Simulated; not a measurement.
## Atomic calculation, with input and output: Bi (charge +0.25)

System: Bi with charge +0.25 in the configuration [Xe] 4f14 5d10 6s2 6p2.75 (6p: 2 up, 0.75 down).
Method: scalar-relativistic Kohn-Sham, r2SCAN, spin-polarised, spherical densities, finite nucleus (the in-house radial solver).

### Input
```
Z 83
configuration [Hg] 6p2 6p0.75
relativity scalar-relativistic
functional r2scan,r2scan
spin polarised
nucleus finite rms 5.5211 fm
c 137.035999084
```

Energies in input and log are in hartree, lengths in bohr (the nuclear radius in fm).

### The program's output
```
1s      1   1.0000       -3334.25101929
2s      1   1.0000        -600.28426387
2p      1   3.0000        -513.55570947
3s      1   1.0000        -145.40520439
3p      1   3.0000        -120.52166371
3d      1   5.0000         -95.43903948
4s      1   1.0000         -33.69603661
4p      1   3.0000         -25.50863249
4d      1   5.0000         -16.09097254
4f      1   7.0000          -5.74099066
5s      1   1.0000          -5.97726702
5p      1   3.0000          -3.68112074
5d      1   5.0000          -1.09438432
6s      1   1.0000          -0.63049434
6p      1   2.0000          -0.24952366
1s      2   1.0000       -3334.25006275
2s      2   1.0000        -600.28426409
2p      2   3.0000        -513.55527963
3s      2   1.0000        -145.40494099
3p      2   3.0000        -120.52128444
3d      2   5.0000         -95.43867647
4s      2   1.0000         -33.69528238
4p      2   3.0000         -25.50786506
4d      2   5.0000         -16.09008422
4f      2   7.0000          -5.73993648
5s      2   1.0000          -5.97482008
5p      2   3.0000          -3.67978347
5d      2   5.0000          -1.09036188
6s      2   1.0000          -0.59343895
6p      2   0.7500          -0.20700042
Etot -21526.7641620029
Ekin 24400.104062124323
Encl -53788.94543516416
Eh 8257.155061249738
Exc -395.0778502127976
err 7.461118357676878e-07
it 12
```

### Slater integrals of the outer shells (hartree)

```csv
integral,value
"F0(6p,6p)",0.3079
"F2(6p,6p)",0.1646
"F0(6p,6s)",0.3468
"G1(6p,6s)",0.2080
"F0(6p,5d)",0.3854
"F2(6p,5d)",0.1126
"G1(6p,5d)",0.0423
"G3(6p,5d)",0.0355
"F0(6s,6s)",0.4116
"F0(6s,5d)",0.4924
"G2(6s,5d)",0.0979
"F0(5d,5d)",0.7315
"F2(5d,5d)",0.3818
"F4(5d,5d)",0.2550
```

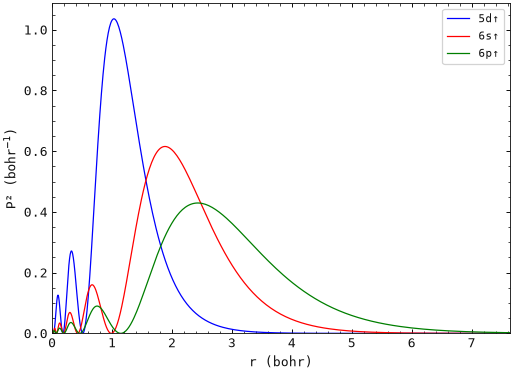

Figure 1. The radial probability densities P² of 5d up, 6p up and 6s up. 5d up: outer maximum at 1.03 bohr, ⟨r⟩ = 1.24 bohr, 2 nodes, eigenvalue −29.8 eV; 6s up: outer maximum at 1.88 bohr, ⟨r⟩ = 2.19 bohr, 5 nodes, eigenvalue −17.2 eV; 6p up: outer maximum at 2.43 bohr, ⟨r⟩ = 2.94 bohr, 4 nodes, eigenvalue −6.79 eV. The innermost lobes are too small to be seen at this scale.

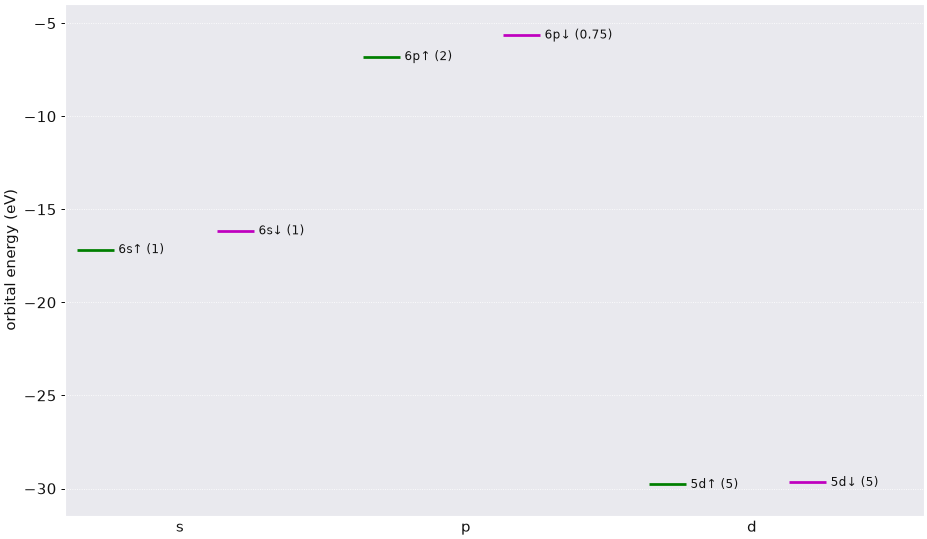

Figure 2. The outer levels are drawn by angular momentum (occupations in brackets, up spins at the left of each column and down spins at the right). The highest occupied level is 6p down at −5.63 eV. From the top down the occupied levels run 6p down (−5.63 eV), 6p up (−6.79 eV), 6s down (−16.1 eV), 6s up (−17.2 eV), 5d down (−29.7 eV), 5d up (−29.8 eV). The largest exchange splitting (down less up) among the shells drawn in both spins is that of 6p, 1.16 eV.

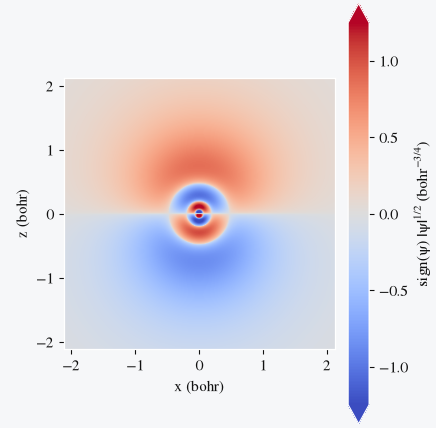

Figure 3. One occupied orbital of down spin is shown. In the xz plane through the nucleus, the colour gives the signed square root of ψ. The radial function comes from the spherical calculation and is multiplied by a real spherical harmonic; the overall sign is chosen so that the largest lobe of P(r) is positive; at the scalar-relativistic level it is the large component. It is 5p(z) of down spin. It has the nodal plane xy and 3 radial nodes, at r = 0.0683, 0.197 and 0.476 bohr. The outermost maximum of P² lies at 0.860 bohr, ⟨r⟩ = 0.950 bohr, 90 % of the charge lies within 1.37 bohr, and the eigenvalue is −100.1 eV, with 3 electrons in the shell for this spin.

### Results in brief

```
                       quantity                      value
                        outcome                  converged
                   total energy        −21526.7642 hartree
                 kinetic energy         24400.1041 hartree
        electron–nucleus energy        −53788.9454 hartree
                 Hartree energy          8257.1551 hartree
    exchange–correlation energy        −395.077850 hartree
radius at density 0.001 e/bohr³                  4.65 bohr
                 SCF iterations                         12
                       hardware  1 CPU thread, shared host
```

The run behind this needed 0.36 s of wall time on one thread (processor not recorded).
